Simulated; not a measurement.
# BrCl2FH3HfN: two geometries relaxed

Aim: relax the geometries before and after the reaction (ligand exchange), and see whether they are two minima and how far apart in energy. Meant to form: Hf1–Br8, H9–N2; to break: Hf1–N2, H9–Br8. The start is a guess near the saddle point, from which both ends are pulled out.

Method: RKS LDA/def2-SVP.

## Step 1: The system as given

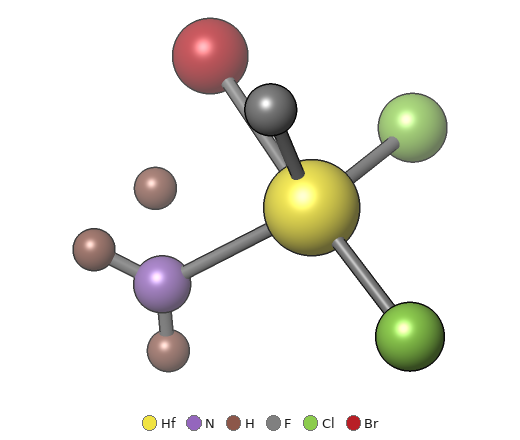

Start, viewed from a chosen angle; hafnium yellow, nitrogen purple, hydrogen brown, fluorine grey, chlorine green, bromine red.

Coordinates:

```xyz
9

Hf    0.0000    0.0000    0.0000
N     0.0000    0.0000    2.5600
H    -0.8770   -0.2713    3.0900
H     0.8770    0.2713    3.0900
F     1.8671    0.0000   -0.6593
Cl   -1.1869    2.0563   -0.8392
Cl   -1.1869   -2.0563   -0.8392
Br    1.1246    2.6154    0.9460
H     0.5490    1.2767    2.2892
```

## Step 2: A restrained relaxation towards end A

Springs on the bonds that form and break draw the guess towards this end; the thresholds are loose.

The input, input.yaml:

```yaml
crystal:
  periodic: [false, false, false]
  atoms:
    - { symbol: Hf, position_ang: [0.0, 0.0, 0.0] }
    - { symbol: "N", position_ang: [0.0, 0.0, 2.56] }
    - { symbol: H, position_ang: [-0.877, -0.2713, 3.09] }
    - { symbol: H, position_ang: [0.877, 0.2713, 3.09] }
    - { symbol: F, position_ang: [1.8671, 0.0, -0.6593] }
    - { symbol: Cl, position_ang: [-1.1869, 2.0563, -0.8392] }
    - { symbol: Cl, position_ang: [-1.1869, -2.0563, -0.8392] }
    - { symbol: Br, position_ang: [1.1246, 2.6154, 0.946] }
    - { symbol: H, position_ang: [0.549, 1.2767, 2.2892] }
basis:
  gaussian: { orbitals: def2-SVP }
hamiltonian:
  xc: lda
relax:
  f_tol: 0.15
  max_steps: 25
  restrain:
    - { distance: [0, 7], at: 3.9, k: 30.0 }
    - { distance: [8, 1], at: 2.26, k: 30.0 }
    - { distance: [0, 1], at: 2.21, k: 30.0 }
    - { distance: [8, 7], at: 1.55, k: 30.0 }
```

Launch:

```sh
$ dft run input.yaml --threads 4 --pin off --max-ram 5120MiB --backend cpu --events-out ev --progress --plain --runs-dir out
```

Standard output, cut to the lines that bear on the results:

```text
Warning: RAYON_NUM_THREADS=4 ignored (pool sized by the plan → 4); use --threads N
[...]
Functional definition: SPW92
[...]
1543 factors; their error is unknown
[...]
mean field -100429.25969678 eV, -3690.7072204593 hartree, gradient 5.2e-5 eV, S^2 0.000000; 0 other end points of the search recorded, 0 dependent functions left out
[...]
reference -100429.25976757 eV, -3690.7072230610 hartree; 50, 50 occupied and 93, 93 virtual orbitals, 1543 factors
relax step   1: F+E_penalty+E_count = -100429.25969678 eV  Δ(F+E_penalty+E_count) = +0.000e0 eV  max|allowed force component| = 2.699e0 eV/Å  E_restraint = 27.47299823 eV  max|allowed force component, restraints' pulls added| = 3.166e1 eV/Å  Δτ_max = 0.0000 Å  (32 SCF iters, accepted)
[...]
relax step   3: F+E_penalty+E_count = -100429.44452461 eV  Δ(F+E_penalty+E_count) = -1.899e-1 eV  max|allowed force component| = 3.964e0 eV/Å  E_restraint = 4.56255891 eV  max|allowed force component, restraints' pulls added| = 1.153e1 eV/Å  Δτ_max = 0.1920 Å  (38 SCF iters, accepted)
[...]
relax step   5: F+E_penalty+E_count = -100431.22408953 eV  Δ(F+E_penalty+E_count) = -9.841e-1 eV  max|allowed force component| = 1.645e0 eV/Å  E_restraint = 0.07462751 eV  max|allowed force component, restraints' pulls added| = 1.735e0 eV/Å  Δτ_max = 0.1939 Å  (36 SCF iters, accepted)
[...]
relax step  11: F+E_penalty+E_count = -100431.61123357 eV  Δ(F+E_penalty+E_count) = -9.507e-3 eV  max|allowed force component| = 2.005e0 eV/Å  E_restraint = 0.08607715 eV  max|allowed force component, restraints' pulls added| = 9.081e-2 eV/Å  Δτ_max = 0.1179 Å  (38 SCF iters, accepted)
  distance Hf 0 - Br 7 = 3.8968 Å
  distance H 8 - N 1 = 2.2449 Å
  distance Hf 0 - N 1 = 2.1456 Å
  distance H 8 - Br 7 = 1.5131 Å
1543 factors; their error is unknown
[...]
mean field -100431.61123357 eV, -3690.7936378424 hartree, gradient 1.2e-5 eV, S^2 0.000000; 1 other end points of the search recorded, 0 dependent functions left out
[...]
reference -100431.61130645 eV, -3690.7936405209 hartree; 50, 50 occupied and 93, 93 virtual orbitals, 1543 factors
Total energy: -100431.61130645 eV, -3690.7936405209 hartree
Atom 0 at    -0.081126    -0.107082     0.069333 Å, force     0.026162     0.193697     2.005122 eV/Å
Atom 1 at    -0.076459    -0.081638     2.214818 Å, force     0.173872     0.381979    -1.992240 eV/Å
Atom 2 at    -0.902913     0.062937     2.809107 Å, force    -0.052846     0.011026    -0.003013 eV/Å
Atom 3 at     0.675137    -0.499171     2.777809 Å, force     0.065866    -0.034655     0.047512 eV/Å
Atom 4 at     1.706551    -0.074461    -0.525888 Å, force     0.033995    -0.045848    -0.004418 eV/Å
Atom 5 at    -1.460501     1.580913    -0.739010 Å, force    -0.027362    -0.002648     0.004423 eV/Å
Atom 6 at    -0.998214    -2.131084    -0.609451 Å, force     0.003442    -0.017342    -0.020699 eV/Å
Atom 7 at     1.478496     3.168782     1.491150 Å, force    -0.484453    -0.902549     0.398750 eV/Å
Atom 8 at     0.825929     1.972904     2.149634 Å, force     0.261325     0.416341    -0.435438 eV/Å
Dipole moment:    -0.137221    -0.288711     0.538992 e Å
```

Run time: 23 s. Hardware: 4 threads of Arm Neoverse V1, shared host; peak memory 0.23 GiB.

The steps of the relaxation:

```csv
step,energy from step 1 (eV),largest force component (eV/Å)
1,0.0000,2.6987
2,0.0051,3.1243
3,-0.1848,3.9638
4,-0.9803,3.7090
5,-1.9644,1.6454
6,-2.1563,1.9110
7,-2.3051,2.0228
8,-2.3259,1.9710
9,-2.3381,2.0732
10,-2.3420,2.0496
11,-2.3515,2.0051
```

Step 1 is the start. Energies and forces in the table leave out the springs, which the log lists apart; the run stops on the force with the springs' pull added.

After: Bond lengths: Hf1–N2 2.146 Å, N2–H3 1.028 Å, N2–H4 1.028 Å, Hf1–F5 1.884 Å, Hf1–Cl6 2.325 Å, Hf1–Cl7 2.323 Å, Br8–H9 1.513 Å. Angles: Hf1–N2–H3 125.3°, Hf1–N2–H4 123.0°, H3–N2–H4 109.2°, N2–Hf1–F5 108.3°, N2–Hf1–Cl6 109.9°, N2–Hf1–Cl7 107.7°, F5–Hf1–Cl6 116.1°, F5–Hf1–Cl7 107.3°, Cl6–Hf1–Cl7 107.3°.

Pairs that crossed the distance rule for bonds on the way: came closer Br8–H9; moved apart Hf1–Br8.

## Step 3: End point A

It starts where the restrained run ended.

The input, input.yaml:

```yaml
crystal:
  periodic: [false, false, false]
  atoms:
    - { symbol: Hf, position_ang: [-0.081126, -0.107082, 0.069333] }
    - { symbol: "N", position_ang: [-0.076459, -0.081638, 2.214818] }
    - { symbol: H, position_ang: [-0.902913, 0.062937, 2.809107] }
    - { symbol: H, position_ang: [0.675137, -0.499171, 2.777809] }
    - { symbol: F, position_ang: [1.706551, -0.074461, -0.525888] }
    - { symbol: Cl, position_ang: [-1.460501, 1.580913, -0.73901] }
    - { symbol: Cl, position_ang: [-0.998214, -2.131084, -0.609451] }
    - { symbol: Br, position_ang: [1.478496, 3.168782, 1.49115] }
    - { symbol: H, position_ang: [0.825929, 1.972904, 2.149634] }
basis:
  gaussian: { orbitals: def2-SVP }
hamiltonian:
  xc: lda
relax:
  f_tol: 0.03
  max_steps: 50
```

Launch:

```sh
$ dft run input.yaml --threads 4 --pin off --max-ram 5120MiB --backend cpu --events-out ev --progress --plain --runs-dir out
```

Standard output, cut to the lines that bear on the results:

```text
Warning: RAYON_NUM_THREADS=4 ignored (pool sized by the plan → 4); use --threads N
[...]
[... 1 set-up line as earlier in the session ...]
[...]
1543 factors; their error is unknown
[...]
mean field -100431.61123599 eV, -3690.7936379315 hartree, gradient 5.3e-5 eV, S^2 0.000000; 0 other end points of the search recorded, 0 dependent functions left out
[...]
reference -100431.61130899 eV, -3690.7936406144 hartree; 50, 50 occupied and 93, 93 virtual orbitals, 1543 factors
relax step   1: F+E_penalty+E_count = -100431.61123599 eV  Δ(F+E_penalty+E_count) = +0.000e0 eV  max|allowed force component| = 2.004e0 eV/Å  Δτ_max = 0.0000 Å  (30 SCF iters, accepted)
[...]
relax step   5: F+E_penalty+E_count = -100432.32846621 eV  Δ(F+E_penalty+E_count) = -2.456e-1 eV  max|allowed force component| = 1.585e0 eV/Å  Δτ_max = 0.1940 Å  (41 SCF iters, accepted)
[...]
relax step   9: F+E_penalty+E_count = -100433.43187482 eV  Δ(F+E_penalty+E_count) = -3.423e-1 eV  max|allowed force component| = 1.022e0 eV/Å  Δτ_max = 0.1903 Å  (36 SCF iters, accepted)
[...]
relax step  13: F+E_penalty+E_count = -100433.53795097 eV  Δ(F+E_penalty+E_count) = -8.166e-3 eV  max|allowed force component| = 1.112e-1 eV/Å  Δτ_max = 0.1000 Å  (29 SCF iters, accepted)
[...]
relax step  15: F+E_penalty+E_count = -100433.53842146 eV  Δ(F+E_penalty+E_count) = +3.181e-3 eV  max|allowed force component| = 6.103e-1 eV/Å  Δτ_max = 0.1952 Å  (36 SCF iters, rejected (line search))
[...]
relax step  16: F+E_penalty+E_count = -100433.54934124 eV  Δ(F+E_penalty+E_count) = -7.738e-3 eV  max|allowed force component| = 1.471e-1 eV/Å  Δτ_max = 0.0976 Å  (30 SCF iters, accepted)
```

## Step 4: The log goes on: end point A relaxed

Output, continued, cut to the lines that bear on the results:

```text
[...]
1543 factors; their error is unknown
mean field -100433.55832367 eV, -3690.8651920841 hartree, gradient 1.3e-5 eV, S^2 0.000000; 0 other end points of the search recorded, 0 dependent functions left out
[...]
reference -100433.55839594 eV, -3690.8651947398 hartree; 50, 50 occupied and 93, 93 virtual orbitals, 1543 factors
relax step  17: F+E_penalty+E_count = -100433.55832367 eV  Δ(F+E_penalty+E_count) = -8.982e-3 eV  max|allowed force component| = 1.010e-1 eV/Å  Δτ_max = 0.0954 Å  (35 SCF iters, accepted)
[...]
relax step  19: F+E_penalty+E_count = -100433.58649853 eV  Δ(F+E_penalty+E_count) = -1.714e-2 eV  max|allowed force component| = 3.556e-1 eV/Å  Δτ_max = 0.1950 Å  (34 SCF iters, accepted)
[...]
Total energy: -100433.72108374 eV, -3690.8711734063 hartree
Atom 0 at     0.465574     0.432656     0.030613 Å, force     0.001362     0.002721     0.003321 eV/Å
Atom 1 at    -0.298856     0.413055     2.287220 Å, force     0.000337    -0.000592    -0.000803 eV/Å
Atom 2 at    -1.220870    -0.044017     2.379815 Å, force     0.000118    -0.000737    -0.000071 eV/Å
Atom 3 at     0.355190    -0.093739     2.905893 Å, force    -0.000576     0.001106     0.002632 eV/Å
Atom 4 at     1.070775     0.441040    -1.767289 Å, force    -0.000530    -0.000423    -0.000748 eV/Å
Atom 5 at    -1.563468     1.572875    -0.281019 Å, force    -0.001093     0.001031    -0.001069 eV/Å
Atom 6 at     0.385253    -1.891891     0.355832 Å, force     0.001316    -0.003035    -0.002491 eV/Å
Atom 7 at     2.366334     1.693556     1.057804 Å, force    -0.000350    -0.001662    -0.001384 eV/Å
Atom 8 at    -0.393032     1.368565     2.668632 Å, force    -0.000583     0.001592     0.000613 eV/Å
Dipole moment:    -0.392363    -0.019329     1.105054 e Å
```

It took 51 s on 4 threads of Arm Neoverse V1, shared host; peak memory 0.23 GiB.

Step by step:

```csv
step,energy from step 1 (eV),largest force component (eV/Å)
1,0.0000,2.0041
2,-0.2330,1.2999
3,-0.3526,0.6566
4,-0.4717,1.0141
5,-0.7172,1.5852
6,-1.1485,1.5336
7,-1.4135,3.2411
8,-1.4783,3.3556
9,-1.8206,1.0215
10,-1.8932,0.4153
11x,-1.8921,1.1709
12,-1.9185,0.2190
13,-1.9267,0.1112
14,-1.9304,0.1735
15x,-1.9272,0.6103
16,-1.9381,0.1471
17,-1.9471,0.1010
18,-1.9581,0.1792
19,-1.9753,0.3556
20,-1.9948,0.5334
21,-2.0285,0.8132
22,-2.0911,0.2312
23,-2.1077,0.1308
24x,-2.1067,0.0795
25,-2.1094,0.0854
26,-2.1098,0.0033
```

Step 1 is the start. 3 steps were tried and not accepted (11, 15, 24; marked x where the table lists them).

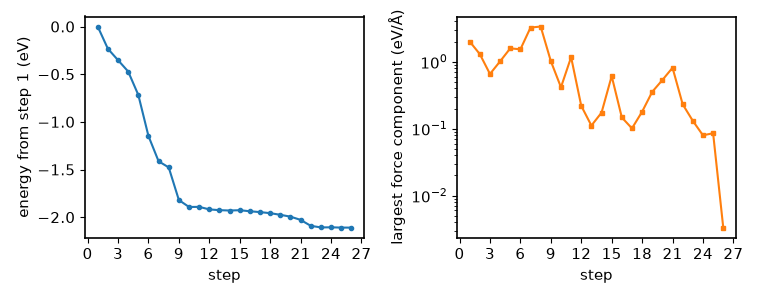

How energy and force went from step to step.

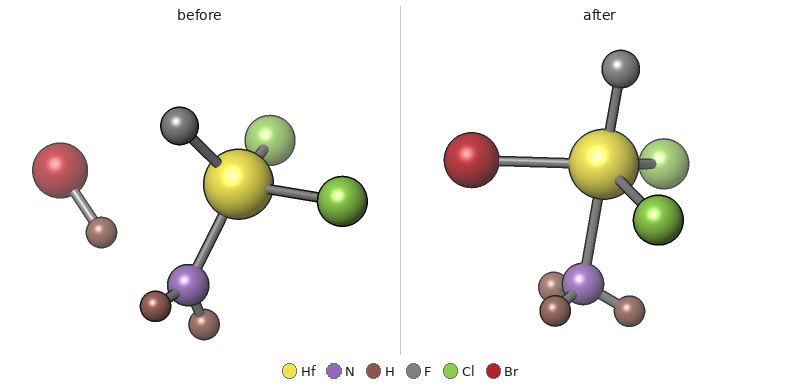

Before and after, at one scale.

After: Bond lengths: Hf1–N2 2.383 Å, N2–H3 1.033 Å, N2–H4 1.033 Å, Hf1–F5 1.897 Å, Hf1–Cl6 2.348 Å, Hf1–Cl7 2.349 Å, Hf1–Br8 2.502 Å, N2–H9 1.033 Å. Angles (14 of 16 angles, heavy atoms first): N2–Hf1–F5 179.8°, N2–Hf1–Cl6 81.5°, N2–Hf1–Cl7 81.4°, N2–Hf1–Br8 81.9°, F5–Hf1–Cl6 98.5°, F5–Hf1–Cl7 98.4°, F5–Hf1–Br8 98.3°, Cl6–Hf1–Cl7 118.0°, Cl6–Hf1–Br8 117.8°, Cl7–Hf1–Br8 117.9°, Hf1–N2–H3 112.0°, Hf1–N2–H4 111.6°, Hf1–N2–H9 111.8°, H3–N2–H4 107.1°.

Pairs that crossed the distance rule for bonds on the way: came closer Hf1–Br8, N2–H9; moved apart Br8–H9.

[end of part 1 of 2]
